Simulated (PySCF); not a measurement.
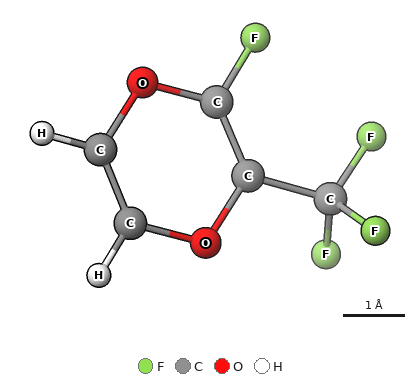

Fig. 1: The structure as given in the input (ball-and-stick view, seen at a tilt). Bond lengths as drawn: C–C 1.32 to 1.50 Å, C–F 1.32 to 1.34 Å, C–H 1.07 to 1.08 Å and C–O 1.35 to 1.40 Å.

C$_{5}$H$_{2}$F$_{4}$O$_{2}$: spin–spin coupling calculation

C$_{5}$H$_{2}$F$_{4}$O$_{2}$, computed with HCTH407/MINI indirect spin-spin coupling, non-relativistic, gas phase (PySCF 2.14.0).

The geometry comes from this level: GFN2-xTB. It belongs to a series of runs on one base structure; here: HCTH407/MINI; conv 1e-06; guess huckel.

## The input
```
{"job": {"kind": "j", "xc": "HCTH407", "basis": "MINI", "scf": {"conv": 1e-06, "guess": "huckel"}}, "charge": 0, "multiplicity": 1}
F     -1.034531     0.311863     2.100498
C     -0.167525     0.120378     1.122331
C     -0.512463    -0.335932    -0.080808
C     -1.899135    -0.697863    -0.533832
F     -2.813402    -0.562410     0.426414
F     -2.294478     0.065976    -1.561500
F     -1.959452    -1.967027    -0.956624
O      0.428102    -0.528617    -1.098097
C      1.706777    -0.186196    -0.714492
C      2.025665     0.265815     0.483099
O      1.086283     0.446368     1.508558
H      2.414637    -0.331992    -1.510515
H      3.015134     0.538876     0.797240
```

The first line tells a small driver script what to run in PySCF; the rest is the geometry in Å.

Command:
```bash
OMP_NUM_THREADS=1 python <driver script> task.json out
```

## Output
```
final grid: 135616 points
cycle   1  E = -727.0746501907  dE =  5.281e+00  |g| = 5.285e+00  |ddm| = 1.225e+01
cycle   2  E = -727.7855433658  dE = -7.109e-01  |g| = 3.529e+00  |ddm| = 1.435e+01
cycle   3  E = -732.6840850655  dE = -4.899e+00  |g| = 2.717e+00  |ddm| = 1.114e+01
cycle   4  E = -735.6816917262  dE = -2.998e+00  |g| = 1.071e+00  |ddm| = 5.880e+00
cycle   5  E = -735.8255238338  dE = -1.438e-01  |g| = 7.886e-01  |ddm| = 2.966e+00
cycle   6  E = -736.0003440648  dE = -1.748e-01  |g| = 3.797e-01  |ddm| = 1.811e+00
cycle   7  E = -736.0143635415  dE = -1.402e-02  |g| = 3.164e-01  |ddm| = 1.042e+00
cycle   8  E = -736.0481373221  dE = -3.377e-02  |g| = 8.528e-02  |ddm| = 6.786e-01
cycle   9  E = -736.0501934050  dE = -2.056e-03  |g| = 3.414e-02  |ddm| = 1.844e-01
cycle  10  E = -736.0505390318  dE = -3.456e-04  |g| = 9.447e-03  |ddm| = 6.727e-02
cycle  11  E = -736.0505691274  dE = -3.010e-05  |g| = 2.986e-03  |ddm| = 2.310e-02
cycle  12  E = -736.0505719933  dE = -2.866e-06  |g| = 5.204e-04  |ddm| = 5.384e-03
cycle  13  E = -736.0505721117  dE = -1.183e-07  |g| = 7.767e-05  |ddm| = 1.435e-03
converged SCF energy = -736.0505721117

Indirect spin-spin couplings (Hz)
  i      j    bonds     total        FC       PSO       DSO        SD
  0 F    1 C    1   -354.921  -313.259   -35.451     1.628    -7.839
  0 F    2 C    2      0.908     6.923   -19.731     0.189    13.527
  0 F    3 C    3     -4.150    -4.612     0.223     0.250    -0.011
  0 F    4 F    4     28.004     3.904    15.564     1.242     7.294
  0 F    5 F    4     -1.671     1.537     3.636    -0.528    -6.317
  0 F    6 F    4     -2.039     1.385     3.286    -0.592    -6.118
  0 F    7 O    3     20.630     3.594    17.922     0.142    -1.028
  0 F    8 C    4     -1.272    -1.333     0.615    -0.283    -0.272
  0 F    9 C    3      8.221    -2.996     6.869    -0.343     4.692
  0 F   10 O    2     -3.850   -15.572    11.303    -0.079     0.497
  0 F   11 H    5      0.966     1.986     0.818    -1.415    -0.422
  0 F   12 H    4      0.192    -0.918     2.268    -1.374     0.215
  1 C    4 F    3     -1.385    -2.049    -0.137     0.265     0.537
  1 C    5 F    3      0.387     1.084     1.274    -0.041    -1.930
  1 C    6 F    3      0.365     0.934     1.332    -0.057    -1.844
  1 C   11 H    4     -0.558    -0.256     0.030    -0.332         -
  1 C   12 H    3      2.489     2.858     0.064    -0.432         -
  2 C    4 F    2     16.982    16.271    -0.018     0.359     0.370
  2 C    5 F    2     22.742    14.194     4.824     0.371     3.353
  2 C    6 F    2     22.608    14.489     4.547     0.371     3.200
  2 C   11 H    3      3.400     3.723     0.094    -0.417         -
  2 C   12 H    4     -0.322     0.050    -0.031    -0.341         -
  3 C    4 F    1   -356.243  -319.852   -39.182     1.901     0.891
  3 C    5 F    1   -360.338  -323.410   -39.622     1.857     0.836
  3 C    6 F    1   -359.857  -322.913   -39.638     1.859     0.835
  3 C   11 H    4     -0.267    -0.133     0.064    -0.198         -
  4 F    5 F    2    107.830   -48.670    56.303     0.509    99.688
  4 F    6 F    2    108.444   -48.121    56.724     0.507    99.334
  4 F    7 O    3      3.529     2.700     0.784     0.125    -0.080
  4 F    8 C    4     -0.308    -0.132    -0.194    -0.266     0.285
  4 F    9 C    5     -0.224     0.031     0.078    -0.222    -0.110
  4 F   10 O    4     -1.075    -0.131    -0.492     0.104    -0.555
  4 F   11 H    5     -0.174     0.143     0.757    -1.158     0.084
  4 F   12 H    6     -0.482     0.048     0.506    -1.022    -0.013
  5 F    6 F    2     90.853   -52.507    41.695     0.470   101.196
  5 F    7 O    3      1.605     0.679     1.137    -0.117    -0.094
  5 F    8 C    4      0.556     0.646     0.264    -0.165    -0.190
  5 F    9 C    5     -0.482    -0.587     0.154    -0.177     0.128
  5 F   10 O    4      0.150    -0.260    -0.609     0.108     0.911
  5 F   11 H    5     -0.579    -0.214     0.417    -0.643    -0.138
  5 F   12 H    6     -0.271     0.220     0.489    -0.917    -0.063
  6 F    7 O    3      1.687     0.908     1.054    -0.127    -0.147
  6 F    8 C    4      0.470     0.579     0.258    -0.169    -0.198
  6 F    9 C    5     -0.410    -0.512     0.159    -0.182     0.124
  6 F   11 H    5     -0.576    -0.203     0.393    -0.639    -0.128
  6 F   12 H    6     -0.288     0.192     0.496    -0.930    -0.046
  7 O   11 H    2    -10.105   -10.068    -0.039     0.002         -
  7 O   12 H    3      2.201     1.232     0.733     0.236         -
  8 C   11 H    1    100.016    98.675     0.015     1.327         -
  8 C   12 H    2     -0.142     1.348    -1.203    -0.287         -
  9 C   11 H    2      0.865     2.381    -1.241    -0.275         -
  9 C   12 H    1    101.996   100.826    -0.131     1.301         -
 10 O   11 H    3      1.171     0.349     0.585     0.238         -
 10 O   12 H    2     -9.576    -8.955    -0.628     0.007         -
 11 H   12 H    3      1.494     2.184    -0.211    -0.478         -
```

## Key numbers

- outcome: converged
- total energy: −736.050572 hartree
- HOMO: −6.77 eV
- LUMO: −4.10 eV
- dipole moment: 2.54 D
- hardware: 1 CPU thread, shared host
- wall time: 19 s
- peak memory: 0.38 GiB

Settings chosen away from the usual ones: HCTH407/MINI; conv 1e-06; guess huckel.

Hardware used: one thread of Arm Neoverse N1. The machine was shared with other jobs.
